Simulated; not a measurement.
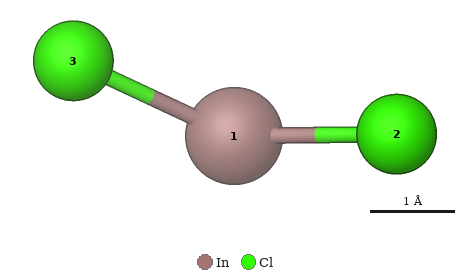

**Figure 1.** The starting structure (ball-and-stick view, seen at an oblique angle; atoms are numbered from 1 in the order of the input). Sticks mark near contacts.

## InCl2: geometry relaxation

System: InCl2, multiplicity 2.
Method: B3LYP/def2-SVP, UKS, core potentials def2-SVP.

Figures and captions count atoms from 1; the log counts them from 0 in places.

## The input
```yaml
crystal:
  periodic: [false, false, false]
  atoms:
    - {symbol: In, position_ang: [-0.087900, -0.432900, -0.100800]}
    - {symbol: Cl, position_ang: [1.722600, -1.320600, 1.019900]}
    - {symbol: Cl, position_ang: [-1.580600, -1.801600, -1.170600]}
basis:
  gaussian:
    orbitals: def2-SVP
relax: {}
hamiltonian:
  xc: {name: B3LYP}
magnetization:
  spin_polarized: true
  initial_magnetization: 1
```

Command:
```bash
dft run molecule.yaml --threads 1 --pin off --max-ram 3480MiB --events-out events.jsonl --progress --plain --runs-dir runs
```

## Output
```
The last accepted step is kept in runs//last_step.txt (removed where the run ends without a failure and the disk answers)
Functional definition: B3LYP
  name "B3LYP"
  parameter a0 = 0.2
  parameter ax = 0.72
  parameter ac = 0.81
  exchange = (1 - a0 - ax)*slater_x + ax*b88_x + a0*exact_x
  correlation = (1 - ac)*vwn_rpa_c + ac*lyp_c
703 factors; integrals over basis functions are off by at most 2.2e-4 eV
mean field evaluation 1: about -30214.5494 eV, gradient 1.4e1 eV
mean field evaluation 2: about -30212.7628 eV, gradient 2.3e1 eV
mean field evaluation 4: about -30215.8874 eV, gradient 4.7e-1 eV
mean field evaluation 8: about -30215.8892 eV, gradient 1.7e-2 eV
mean field -30215.88918472 eV, -1110.4134464730 hartree, gradient 7.0e-5 eV, S^2 0.752439; 0 other end points of the search recorded, 0 dependent functions left out
the calculation of the forces begins
reference -30215.88939763 eV, -1110.4134542976 hartree; 28, 27 occupied and 34, 35 virtual orbitals, 703 factors
relax step   1: F+E_penalty+E_count = -30215.88918472 eV  Δ(F+E_penalty+E_count) = +0.000e0 eV  max|allowed force component| = 1.521e0 eV/Å  Δτ_max = 0.0000 Å  (26 SCF iters, accepted)
these checks for a lower state are left out or cut short: starts, cluster_reference, orbital_swaps, neighbouring_geometries, increment
703 factors; integrals over basis functions are off by at most 2.6e-4 eV
mean field evaluation 16: about -30215.9824 eV, gradient 8.1e0 eV
mean field -30216.04026802 eV, -1110.4189986820 hartree, gradient 1.9e-5 eV, S^2 0.753349; 0 other end points of the search recorded, 0 dependent functions left out
the calculation of the forces begins
reference -30216.04048381 eV, -1110.4190066123 hartree; 28, 27 occupied and 34, 35 virtual orbitals, 703 factors
relax step   2: F+E_penalty+E_count = -30216.04026802 eV  Δ(F+E_penalty+E_count) = -1.511e-1 eV  max|allowed force component| = 1.924e-2 eV/Å  Δτ_max = 0.0884 Å  (29 SCF iters, accepted)
these checks for a lower state are left out or cut short: starts, cluster_reference, orbital_swaps, neighbouring_geometries, increment
703 factors; integrals over basis functions are off by at most 2.6e-4 eV
mean field -30216.04034514 eV, -1110.4190015161 hartree, gradient 1.5e-5 eV, S^2 0.753363; 0 other end points of the search recorded, 0 dependent functions left out
the calculation of the forces begins
reference -30216.04056105 eV, -1110.4190094505 hartree; 28, 27 occupied and 34, 35 virtual orbitals, 703 factors
relax step   3: F+E_penalty+E_count = -30216.04034514 eV  Δ(F+E_penalty+E_count) = -7.712e-5 eV  max|allowed force component| = 2.329e-3 eV/Å  Δτ_max = 0.0047 Å  (24 SCF iters, accepted)
703 factors; integrals over basis functions are off by at most 2.6e-4 eV
mean field evaluation 32: about -30216.0403 eV, gradient 1.5e-5 eV
```

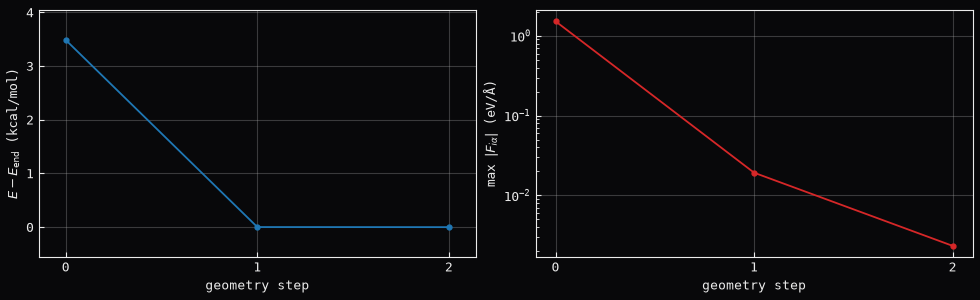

**Figure 2.** Progress of the relaxation, step by step (the first geometry is step 0 here and step 1 in the log).

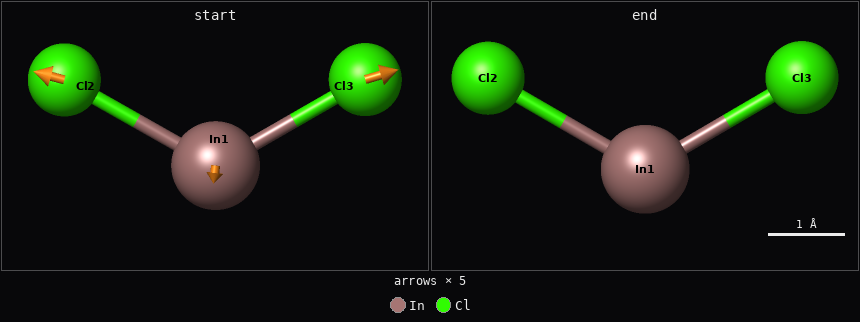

**Figure 3.** Before (left) and after (right) the relaxation, at one scale (ball-and-stick view, seen on its broad side). The orange arrows give the displacements, magnified 5 times. The energy falls by 3.49 kcal/mol in 2 geometry steps. The largest force component goes from 1.5 to 0.0023 eV/Å. The atom that moves furthest after the best rigid fit is Cl3 (0.092 Å). Largest moves by element: Cl 0.092 Å, In 0.049 Å. Distances before and after: In1–Cl3 2.290 → 2.409 Å, In1–Cl2 2.307 → 2.410 Å. (Atoms are counted from 1 in the order of the input.)

```
mean field -30216.04034514 eV, -1110.4190015161 hartree, gradient 1.5e-5 eV, S^2 0.753363; 1 other end points of the search recorded, 0 dependent functions left out
the calculation of the forces begins
reference -30216.04056105 eV, -1110.4190094505 hartree; 28, 27 occupied and 34, 35 virtual orbitals, 703 factors
Total energy: -30216.04056105 eV, -1110.4190094505 hartree
Atom 0 at    -0.089740    -0.383852    -0.098596 Å, force     0.001280    -0.001829     0.000709 eV/Å
Atom 1 at     1.794217    -1.333040     1.065805 Å, force     0.001049     0.001523     0.000791 eV/Å
Atom 2 at    -1.650378    -1.838209    -1.218709 Å, force    -0.002329     0.000306    -0.001500 eV/Å
Dipole moment:    -0.069011     0.512496    -0.009490 e Å
```

## Trajectory as extended XYZ (Å, eV, eV/Å), 3 frames, from step=1 to step=3
```
3
Properties=species:S:1:pos:R:3:forces:R:3 step=1 energy=-30215.88918
In   -0.0879   -0.4329   -0.1008   -0.0106   1.5212   0.0987
Cl    1.7226   -1.3206    1.0199    1.0374  -0.5407   0.6399
Cl   -1.5806   -1.8016   -1.1706   -1.0269  -0.9804  -0.7386
3
Properties=species:S:1:pos:R:3:forces:R:3 step=2 energy=-30216.04027
In   -0.0909   -0.3809   -0.0991    0.0190   0.0053   0.0128
Cl    1.7915   -1.3353    1.0639    0.0002   0.0057   0.0005
Cl   -1.6465   -1.8390   -1.2162   -0.0192  -0.0110  -0.0133
3
Properties=species:S:1:pos:R:3:forces:R:3 step=3 energy=-30216.04035
In   -0.0897   -0.3839   -0.0986    0.0013  -0.0018   0.0007
Cl    1.7942   -1.3330    1.0658    0.0010   0.0015   0.0008
Cl   -1.6504   -1.8382   -1.2187   -0.0023   0.0003  -0.0015
```

## Key numbers

- outcome: converged
- total energy: −1110.419009 hartree
- basis functions: 62
- largest force: 0.003 eV/Å
- ⟨S²⟩: 0.753
- SCF solution under orbital rotations: stable
- dipole moment: 2.48 D
- hardware: 1 thread of Arm Neoverse V1, 24 GiB of memory available, shared host
- wall time: 15 s
- peak memory: 0.18 GiB
